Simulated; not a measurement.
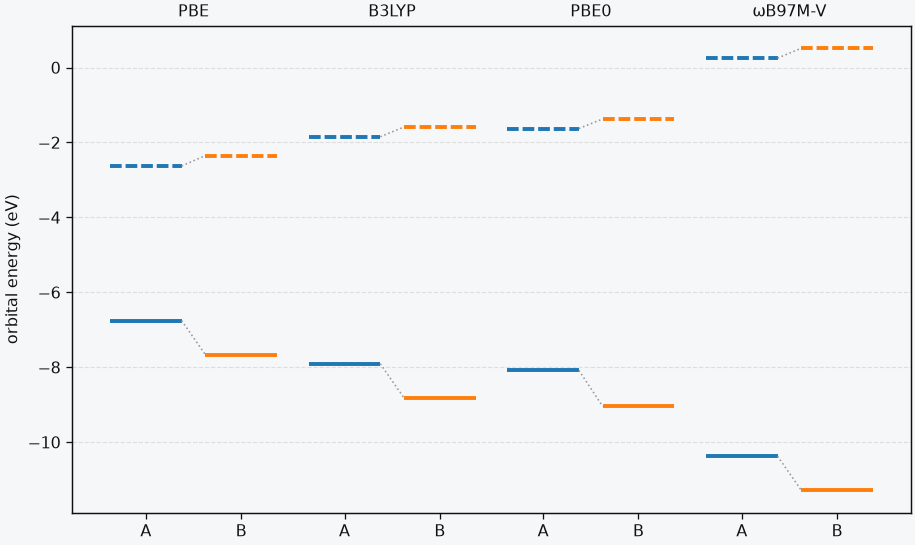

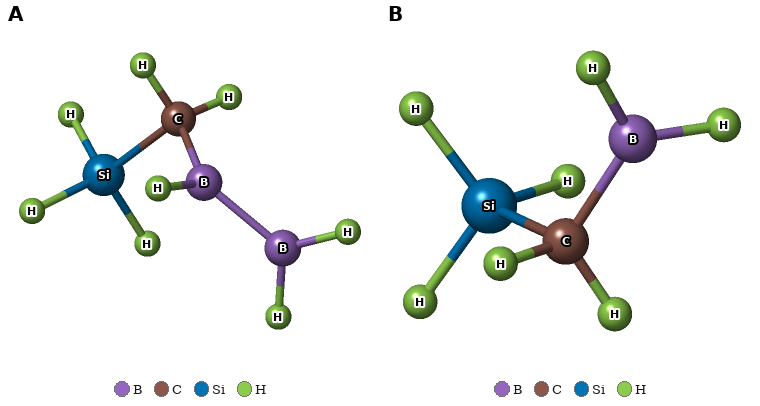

One change: A, CH₈B₂Si (SMILES BBC[SiH3]), becomes B, CH₇BSi (SMILES BC[SiH3]). BH₂ on B is replaced by H. HOMO (solid) and LUMO (dashed) computed in def2-TZVPP at PBE0-D4/def2-TZVP geometries, both minima by their frequencies, gas phase. Empty levels above zero depend strongly on the basis.

> What does the change do to HOMO and LUMO?

PBE: the HOMO falls by 0.91 eV, the LUMO rises by 0.28 eV, and the separation goes from 4.13 to 5.32 eV. B3LYP: the HOMO falls by 0.91 eV, the LUMO rises by 0.26 eV, and the separation goes from 6.06 to 7.24 eV. PBE0: the HOMO falls by 0.96 eV, the LUMO rises by 0.26 eV, and the separation goes from 6.46 to 7.68 eV. ωB97M-V: the HOMO falls by 0.91 eV, the LUMO rises by 0.27 eV, and the separation goes from 10.63 to 11.81 eV.

> Do the functionals agree on the effect?

They agree on the direction for both levels; the HOMO shift lies between −0.96 and −0.91 eV and the LUMO shift between 0.26 and 0.28 eV, while the separations themselves differ by up to 6.5 eV between functionals.

Known limits of this run: one conformer of each flexible molecule.
